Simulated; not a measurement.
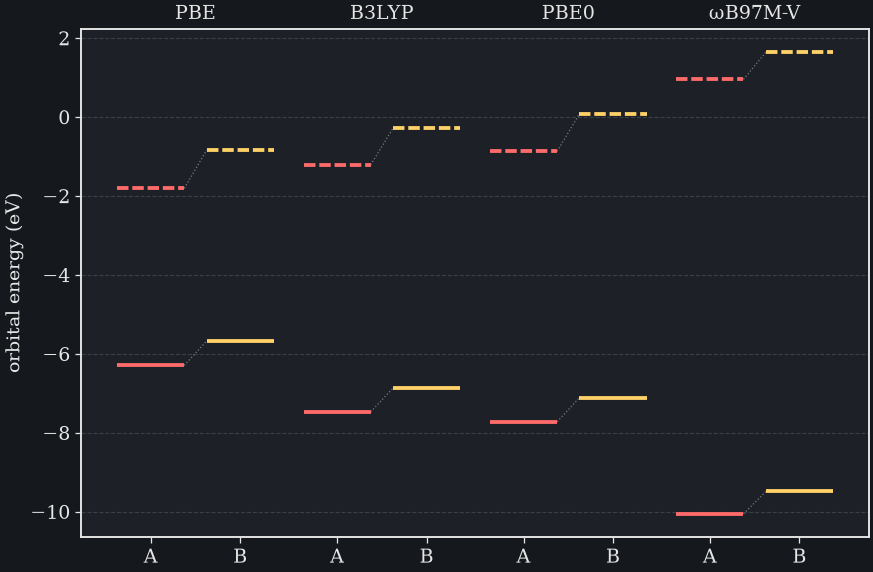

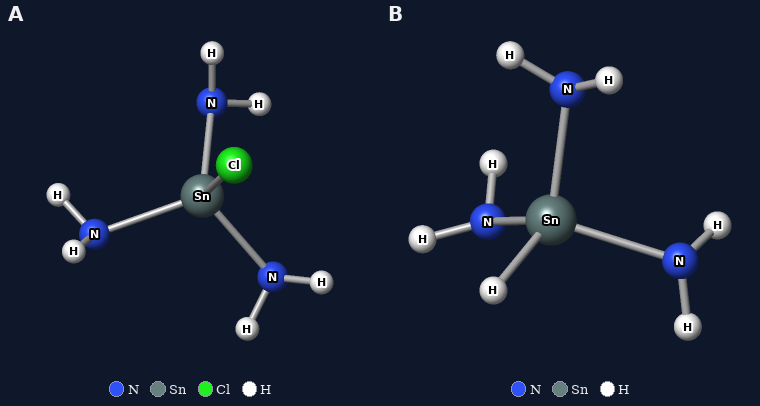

One change: A, SnN₃H₆Cl (SMILES [NH2][Sn]([NH2])([NH2])[Cl]), becomes B, SnN₃H₇ (SMILES [NH2][SnH]([NH2])[NH2]). Cl on Sn is replaced by H. HOMO (solid) and LUMO (dashed) computed in def2-TZVPP at PBE0-D4/def2-TZVP geometries, both minima by their frequencies, gas phase. Empty levels above zero depend strongly on the basis.

Question: What does the change do to HOMO and LUMO?

Answer: PBE: the HOMO rises by 0.62 eV, the LUMO rises by 0.97 eV, and the separation goes from 4.49 to 4.84 eV. B3LYP: the HOMO rises by 0.60 eV, the LUMO rises by 0.93 eV, and the separation goes from 6.26 to 6.59 eV. PBE0: the HOMO rises by 0.61 eV, the LUMO rises by 0.95 eV, and the separation goes from 6.85 to 7.19 eV. ωB97M-V: the HOMO rises by 0.57 eV, the LUMO rises by 0.69 eV, and the separation goes from 11.01 to 11.13 eV.

Question: Do the functionals agree on the effect?

Answer: They agree on the direction for both levels; the HOMO shift lies between 0.57 and 0.62 eV and the LUMO shift between 0.69 and 0.97 eV, while the separations themselves differ by up to 6.5 eV between functionals.

Caveats: core potentials past krypton; spin-orbit coupling is left out, and with Sn it can shift these values.
